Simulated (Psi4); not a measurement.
Single-point calculation, with input and output: C2H5ClSi

- system: C2H5ClSi, SMILES ClC1C[SiH2]1
- method: MN15/aug-cc-pVDZ, RKS (Psi4 1.11)

The geometry comes from this level: PBE0-D4/def2-TZVP.

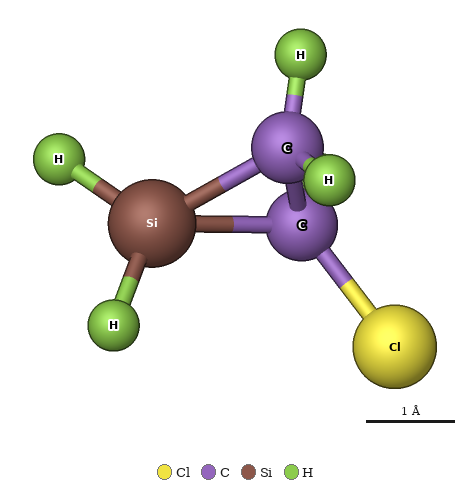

The structure as given in the input (ball-and-stick view, seen at a tilt). Bond lengths as drawn: C–C 1.53 Å, C–Cl 1.76 Å, C–H 1.08 to 1.09 Å, C–Si 1.85 Å and H–Si 1.47 to 1.48 Å.

## The input (job.inp)
```
memory 1600 MB

molecule geom {
  0 1
  Cl    -0.610200    -0.416600    -2.254300
  C     -0.442600     0.373500    -0.689900
  C      0.930400     0.305100    -0.014300
  Si    -0.417500    -0.575100     0.903900
  H     -0.899600     1.356600    -0.714500
  H      1.659300    -0.322300    -0.518200
  H      1.345700     1.248900     0.324100
  H     -0.452800    -2.048100     0.838700
  H     -1.023900     0.031800     2.107300
  symmetry c1
}

set basis aug-cc-pVDZ
set puream true
set scf_type pk
set dft_radial_points 99
set dft_spherical_points 590

energy('mn15')
```

Hardware: 1 thread of Intel Xeon (Granite Rapids), 64 GiB of memory available, shared host.

Launched with:
```bash
psi4 -n 1 job.inp job.out
```

## Log
```
Psi4 1.11 release

   => Loading Basis Set <=

    Name: AUG-CC-PVDZ
    Role: ORBITAL
    Keyword: BASIS

         ---------------------------------------------------------
                                   SCF
                              RKS Reference
                        1 Threads,   1525 MiB Core
         ---------------------------------------------------------

  ==> Geometry <==

    Molecular point group: c1
    Full point group: C1

    Geometry (in Angstrom), charge = 0, multiplicity = 1:

       Center              X                  Y                   Z               Mass
    ------------   -----------------  -----------------  -----------------  -----------------
         CL          -0.321770704819    -0.174762862409    -1.602682233029    34.968852682000
         C           -0.154170704819     0.615337137591    -0.038282233029    12.000000000000
         C            1.218829295181     0.546937137591     0.637317766971    12.000000000000
         SI          -0.129070704819    -0.333262862409     1.555517766971    27.976926534650
         H           -0.611170704819     1.598437137591    -0.062882233029     1.007825032230
         H            1.947729295181    -0.080462862409     0.133417766971     1.007825032230
         H            1.634129295181     1.490737137591     0.975717766971     1.007825032230
         H           -0.164370704819    -1.806262862409     1.490317766971     1.007825032230
         H           -0.735470704819     0.273637137591     2.758917766971     1.007825032230

  Running in c1 symmetry.

  Rotational constants: A =      0.35846  B =      0.08966  C =      0.07957 [cm^-1]
  Rotational constants: A =  10746.49965  B =   2687.80886  C =   2385.53581 [MHz]
  Nuclear repulsion =  202.012907020637186

  Charge       = 0
  Multiplicity = 1
  Electrons    = 48
  Nalpha       = 24
  Nbeta        = 24

  ==> Algorithm <==

  SCF Algorithm Type is PK.
  DIIS enabled.
  MOM disabled.
  Fractional occupation disabled.
  Guess Type is SAD.
  Energy threshold   = 1.00e-06
  Density threshold  = 1.00e-06
  Integral threshold = 1.00e-12

  ==> Primary Basis <==

  Basis Set: AUG-CC-PVDZ
    Blend: AUG-CC-PVDZ
    Number of shells: 65
    Number of basis functions: 145
    Number of Cartesian functions: 153
    Spherical Harmonics?: true
    Max angular momentum: 2

  ==> DFT Potential <==

   => LibXC <=

    Version 7.1.2

   => Composite Functional: MN15 <=

   MN15 Hybrid Meta-GGA Exchange-Correlation Functional

    Deriv               =              1
    GGA                 =           TRUE
    Meta                =           TRUE

    Exchange Hybrid     =           TRUE
    MP2 Hybrid          =          FALSE

   => Exchange Functionals <=

    1.0000   XC_HYB_MGGA_X_MN15

   => Exact (HF) Exchange <=

    0.4400               HF

   => Correlation Functionals <=

    1.0000   XC_MGGA_C_MN15

   => LibXC Density Thresholds  <==

    XC_MGGA_C_MN15:  1.00E-15
    XC_HYB_MGGA_X_MN15:  1.00E-15

   => Molecular Quadrature <=

    Radial Scheme          =       TREUTLER
    Pruning Scheme         =           NONE
    Nuclear Scheme         =       TREUTLER

    Blocking Scheme        =         OCTREE
    BS radius alpha        =              1
    Pruning alpha          =              1
    Radial Points          =             99
    Spherical Points       =            590
    Total Points           =         500910
    Total Blocks           =           3572
    Max Points             =            256
    Max Functions          =            145
    Weights Tolerance      =       1.00E-15

  ==> Integral Setup <==

  Using in-core PK algorithm.
   Calculation information:
      Number of atoms:                   9
      Number of AO shells:              65
      Number of primitives:            191
      Number of atomic orbitals:       153
      Number of basis functions:       145

      Integral cutoff                 1.00e-12
      Number of threads:                 1

  Performing in-core PK
  Using 112052810 doubles for integral storage.
  We computed 2293356 shell quartets total.
  Whereas there are 2301585 unique shell quartets.

  ==> DiskJK: Disk-Based J/K Matrices <==

    J tasked:                  Yes
    K tasked:                  Yes
    wK tasked:                  No
    Memory [MiB]:             1029
    Schwarz Cutoff:          1E-12

  Cached 2.2% of DFT collocation blocks in 0.114 [GiB].

  Minimum eigenvalue in the overlap matrix is 9.8044043888E-05.
  Reciprocal condition number of the overlap matrix is 8.4180725010E-06.
    Using symmetric orthogonalization.

  ==> Pre-Iterations <==

  SCF Guess: Superposition of Atomic Densities via on-the-fly atomic UHF (no occupation information).

   -------------------------
    Irrep   Nso     Nmo
   -------------------------
     A        145     145
   -------------------------
    Total     145     145
   -------------------------

  ==> Iterations <==

                        Total Energy        Delta E     RMS |[F,P]|

   @RKS iter SAD:  -828.32685470625233   -8.28327e+02   0.00000e+00
   @RKS iter   1:  -828.16059309006414    1.66262e-01   5.59241e-03 ADIIS/DIIS
   @RKS iter   2:  -827.83787132002681    3.22722e-01   7.30035e-03 ADIIS/DIIS
   @RKS iter   3:  -828.52059810033938   -6.82727e-01   6.60791e-04 ADIIS/DIIS
   @RKS iter   4:  -828.52487590132182   -4.27780e-03   3.54686e-04 ADIIS/DIIS
   @RKS iter   5:  -828.52614876626194   -1.27286e-03   8.55473e-05 DIIS
   @RKS iter   6:  -828.52623400479570   -8.52385e-05   1.52206e-05 DIIS
   @RKS iter   7:  -828.52623702890219   -3.02411e-06   2.60505e-06 DIIS
   @RKS iter   8:  -828.52623714278138   -1.13879e-07   5.80108e-07 DIIS
  Energy and wave function converged.

  ==> Post-Iterations <==

   Electrons on quadrature grid:
      Ntotal   =   47.9999986191 ; deviation = -1.381e-06

    Orbital Energies [Eh]
    ---------------------

    Doubly Occupied:

       1A   -100.374796     2A    -65.310073     3A    -10.107992
       4A    -10.061074     5A     -9.159659     6A     -7.190901
       7A     -7.176334     8A     -7.175932     9A     -5.178655
      10A     -3.706258    11A     -3.705168    12A     -3.704915
      13A     -0.904977    14A     -0.803427    15A     -0.634773
      16A     -0.571102    17A     -0.518562    18A     -0.482773
      19A     -0.426651    20A     -0.408891    21A     -0.395761
      22A     -0.361786    23A     -0.320575    24A     -0.284958

    Virtual:

      25A      0.005858    26A      0.026334    27A      0.034029
      28A      0.037589    29A      0.053580    30A      0.055263
      31A      0.062862    32A      0.081677    33A      0.085423
      34A      0.091988    35A      0.102471    36A      0.105092
      37A      0.115104    38A      0.122889    39A      0.126408
      40A      0.134140    41A      0.139064    42A      0.146955
      43A      0.152753    44A      0.156283    45A      0.168720
      46A      0.175652    47A      0.179792    48A      0.187108
      49A      0.203137    50A      0.234820    51A      0.254469
      52A      0.264684    53A      0.272963    54A      0.286578
      55A      0.301568    56A      0.310146    57A      0.321419
      58A      0.328715    59A      0.339705    60A      0.345011
      61A      0.358764    62A      0.376254    63A      0.382298
      64A      0.390344    65A      0.399548    66A      0.405590
      67A      0.414863    68A      0.425369    69A      0.439667
      70A      0.457256    71A      0.467625    72A      0.486391
      73A      0.495671    74A      0.508418    75A      0.516328
      76A      0.530495    77A      0.548450    78A      0.567163
      79A      0.577231    80A      0.586852    81A      0.608354
      82A      0.615748    83A      0.634076    84A      0.660327
      85A      0.665674    86A      0.679125    87A      0.683385
      88A      0.700154    89A      0.712567    90A      0.729319
      91A      0.741784    92A      0.765708    93A      0.800305
      94A      0.813990    95A      0.830258    96A      0.854448
      97A      0.871867    98A      0.902337    99A      0.916894
     100A      0.934342   101A      0.955707   102A      1.000076
     103A      1.019295   104A      1.044465   105A      1.056647
     106A      1.098953   107A      1.101233   108A      1.128275
     109A      1.188096   110A      1.216773   111A      1.236465
     112A      1.241241   113A      1.278303   114A      1.328003
     115A      1.376813   116A      1.413847   117A      1.457865
     118A      1.521013   119A      1.537883   120A      1.612913
     121A      1.644762   122A      1.658407   123A      1.687525
     124A      1.707026   125A      1.721016   126A      1.760624
     127A      1.780769   128A      1.804882   129A      1.820488
     130A      1.853255   131A      1.887503   132A      1.951527
     133A      1.978492   134A      2.007601   135A      2.071838
     136A      2.100681   137A      2.109436   138A      2.165989
     139A      2.229457   140A      2.303960   141A      2.375528
     142A      2.532380   143A      2.577727   144A      2.695942
     145A      2.751381

    Final Occupation by Irrep:
              A
    DOCC [    24 ]
    NA   [    24 ]
    NB   [    24 ]

  @RKS Final Energy:  -828.52623714278138

   => Energetics <=

    Nuclear Repulsion Energy =            202.0129070206371864
    One-Electron Energy =               -1543.8721778315227766
    Two-Electron Energy =                 548.4664772000838866
    DFT Exchange-Correlation Energy =     -35.1334435319795944
    Empirical Dispersion Energy =           0.0000000000000000
    VV10 Nonlocal Energy =                  0.0000000000000000
    Total Energy =                       -828.5262371427813832

Computation Completed

Properties will be evaluated at   0.000000,   0.000000,   0.000000 [a0]

Properties computed using the SCF density matrix

 Multipole Moments:

 ------------------------------------------------------------------------------------
     Multipole            Electronic (a.u.)      Nuclear  (a.u.)        Total (a.u.)
 ------------------------------------------------------------------------------------

 L = 1.  Multiply by 2.5417464519 to convert [e a0] to [Debye]
 Dipole X            :         -2.0812386            2.2331010            0.1518624
 Dipole Y            :         -1.2731902            1.5365034            0.2633133
 Dipole Z            :         -5.7030299            6.4654198            0.7623899
 Magnitude           :                                                    0.8207523

 ------------------------------------------------------------------------------------

	total time  =         52 seconds =       0.87 minutes

    Psi4 run time: 0:00:52.62
```

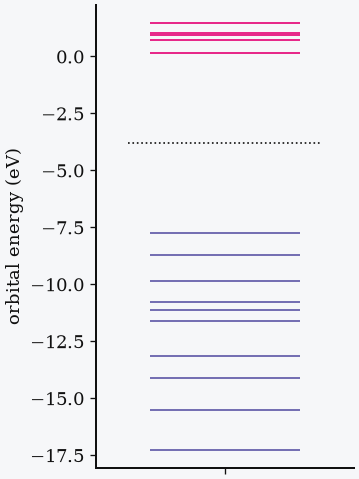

Orbital energies near the frontier; the dotted line parts filled from empty levels, and levels within 0.02 eV of each other stand side by side. Highest filled −7.75 eV, lowest empty 0.16 eV, 7.91 eV apart.

## Results in brief

| quantity | value |
| --- | --- |
| outcome | converged |
| total energy | −828.526237 hartree |
| basis functions | 145 |
| HOMO | −7.75 eV |
| LUMO | 0.16 eV |
| dipole moment | 2.09 D |
| wall time | 54 s |
| peak memory | 1.3 GiB |
